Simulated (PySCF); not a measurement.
# C3H8OSi (SMILES C=C[SiH2]OC): what the fields show

```xyz
13

C    -2.1554    0.4633    1.0395
C    -1.8283   -0.0689   -0.1268
Si   -0.0847   -0.4062   -0.7290
O     0.8468    0.1052    0.4976
C     2.2365    0.0918    0.5870
H    -1.3973    0.7490    1.7497
H    -3.1788    0.6370    1.3388
H    -2.6184   -0.3437   -0.8148
H     0.1309   -1.8362   -0.9965
H     0.2154    0.3343   -1.9636
H     2.6859    0.6903   -0.2097
H     2.6238   -0.9278    0.5136
H     2.5189    0.5124    1.5533
```

Geometry: GFN2-xTB.

Level of theory: PBE0/def2-SVPD, SCF density, gas phase in PySCF 2.14.0.

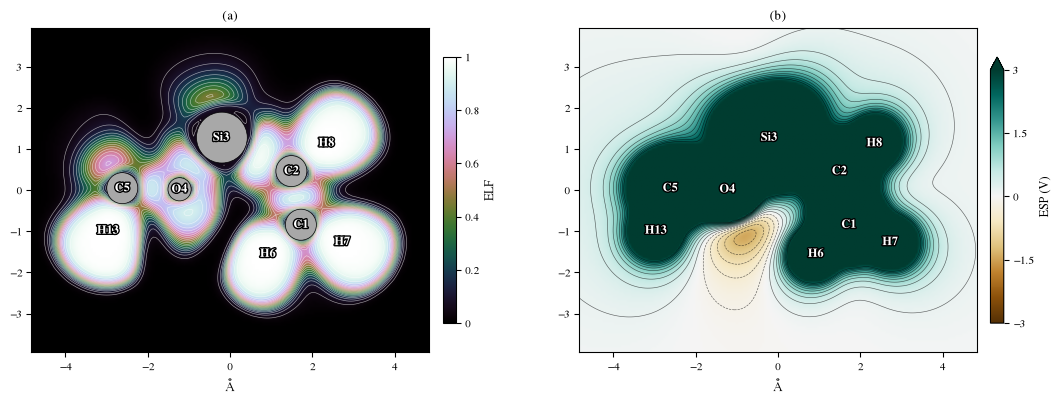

Figure 1. (a) electron localisation function; (b) electrostatic potential on the plane of atoms C2, C1 and H6. Grey discs cover the atomic cores in the ELF map.

> Describe what can be read from this map.

- The plane passes through C, Si, O and H nuclei.
- C–C (1.32 Å): the ELF peaks at about 0.90 between the atoms: a multiple bond.
- C–O (1.39 Å): the ELF peaks at about 0.85 between the atoms; a polar covalent bond.
- Si–O (1.62 Å): the ELF peaks at about 0.85 between the atoms (a short, strongly polar bond).
- C–Si (1.88 Å): the ELF peaks at about 1 between the atoms: a covalent bond.
- C–H (1.08 Å): the ELF climbs to about 1 towards the hydrogen, as it does in any bond to H (a covalent bond by its length).
- The ELF also peaks beside O4, away from the bonds: lone-pair regions.
- In this plane, outside the dense part of the molecule, the potential is most negative (−1.4 V) near O4.

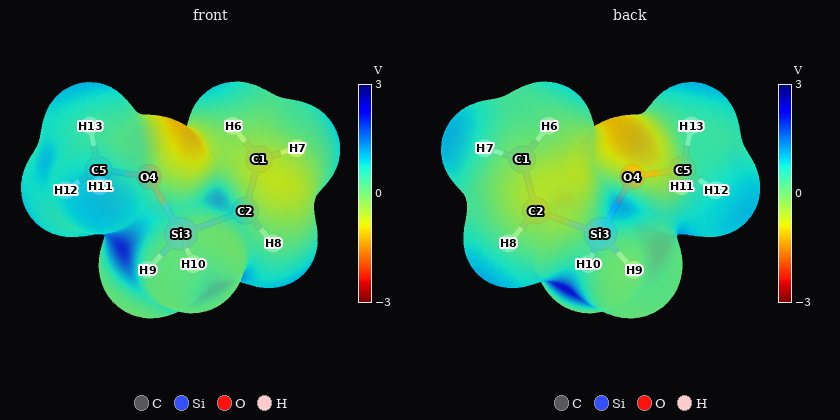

Figure 2. The molecular electrostatic potential painted on the density surface at 0.004 e/bohr³, seen from the front and from behind; the colour scale runs from red (negative) to blue (positive).

> Which sites attract a positive test charge, and which a negative one?

A positive charge is drawn to the negative regions and a negative charge to the positive ones. The most negative region (about −1.2 V) lies over O4, the most positive (about +2.2 V) over Si3. O4 is a likely acceptor of a hydrogen bond.

> How polar is the molecule by this calculation?

Its dipole moment is 0.59 D.

Run time: the TDDFT PBE0/def2-SVPD run behind this (13 atoms in its input) took 13 s on one thread of Intel Xeon 6975P-C, with a peak memory of 0.72 GiB. The host was shared with other jobs, which can slow a run.
